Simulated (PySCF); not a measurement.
## Electronic structure of C$_{12}$H$_{10}$ (SMILES C=Cc1ccc2c(c1)C=CC2=C) in real space

The calculation's input:

```
{"job": {"xc": "PBE0", "basis": "6-31G*", "kind": "nmr", "pop": true}, "charge": 0, "multiplicity": 1}
C      3.937556     0.698525     0.175077
C      3.112218    -0.040010    -0.558027
C      1.661242    -0.108525    -0.442208
C      0.960343    -0.932663    -1.326582
C     -0.420932    -1.053318    -1.283077
C     -1.115799    -0.335132    -0.332991
C     -0.423725     0.500762     0.569084
C      0.947684     0.618116     0.520041
C     -1.406948     1.119643     1.444064
C     -2.634263     0.691909     1.102370
C     -2.544317    -0.238088    -0.021751
C     -3.557843    -0.860562    -0.627361
H      5.001166     0.678564     0.009468
H      3.598486     1.349570     0.962374
H      3.529719    -0.669286    -1.335224
H      1.514626    -1.492041    -2.067466
H     -0.932176    -1.699105    -1.982049
H      1.463546     1.261147     1.216236
H     -1.158612     1.807562     2.232848
H     -3.566659     0.968040     1.560953
H     -4.577650    -0.713123    -0.313392
H     -3.398071    -1.532601    -1.453252
```

Run with:

```sh
OMP_NUM_THREADS=1 python ens_run.py task.json out
```

Geometry: GFN2-xTB.

The calculation used PBE0/6-31G*, SCF density, gas phase, non-relativistic in PySCF 2.14.0.

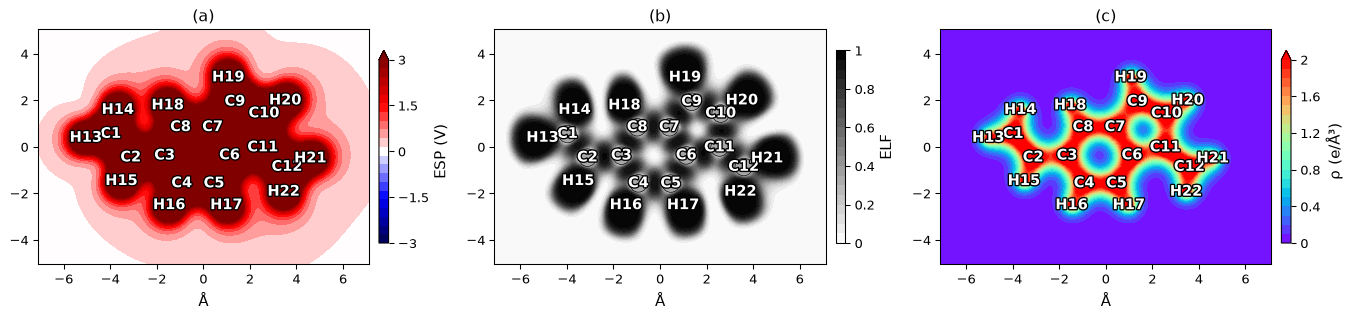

Figure 1. (a) molecular electrostatic potential; (b) ELF; (c) electron density on the molecular plane. Grey discs cover the atomic cores in the ELF map.

Q: What do the fields say about this system?

A: The section cuts through C and H sites. C–C (1.33 Å): ρ at the midpoint is about 2.3 e/Å³; the ELF peaks at about 0.95 between the atoms (a multiple bond). C–H (1.08 Å): ρ is about 2 e/Å³ halfway; the ELF climbs to about 1 towards the hydrogen, as it does in any bond to H (a covalent bond by its length). C–C (1.38 Å): ρ is about 2.2 e/Å³ halfway; the ELF peaks at about 0.95 between the atoms (a covalent bond). C–C (1.45 Å): ρ is about 1.9 e/Å³ halfway; the ELF peaks at about 0.95 between the atoms: a covalent bond. The potential has no marked negative region in this plane.

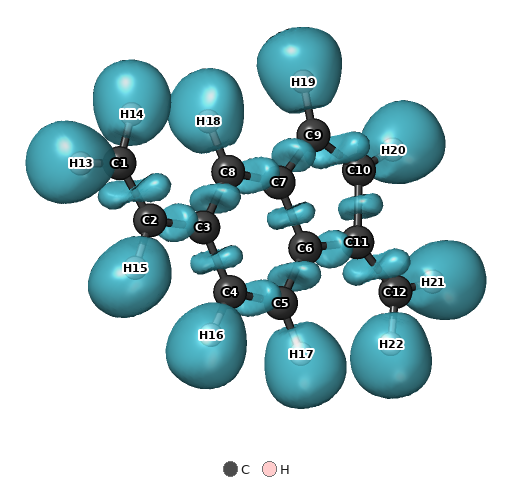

Figure 2. Isosurface of the electron localisation function at 0.85 (cyan), seen at an oblique angle. Core shells and regions of very low density are left out.

Q: Describe the localisation domains.

A: The ELF exceeds this value in 13 regions between bonded C–C atoms (shared pairs) and ten regions around hydrogen nuclei.

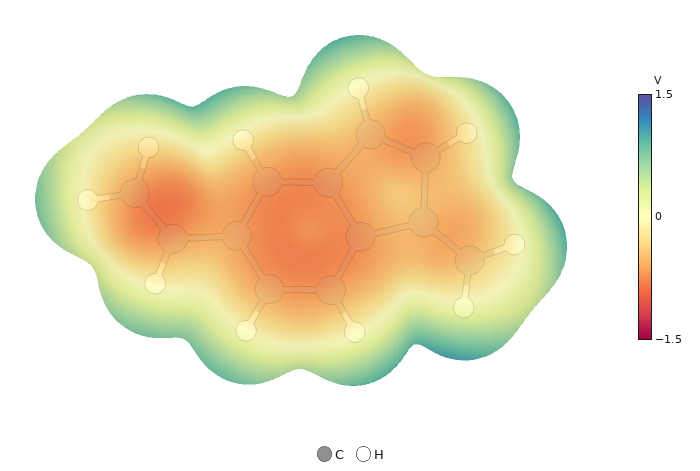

Figure 3. The electrostatic potential painted on the density surface at 0.002 e/bohr³, seen across its widest extent; the colour scale runs from red (negative) to blue (positive).

Q: Describe the electrostatic potential map.

A: The most negative region (about −0.8 V) lies over the π face of the C atoms, the most positive (about +1.0 V) over H21 and H22.

Q: What dipole moment does the calculation give?

A: Its dipole moment is 0.68 D.

The PBE0/6-31G* NMR shielding run behind this (22 atoms in its input) took 2.7 min on one thread of Intel Xeon at 2.5 GHz, with a peak memory of 0.82 GiB. The host was shared with other jobs.
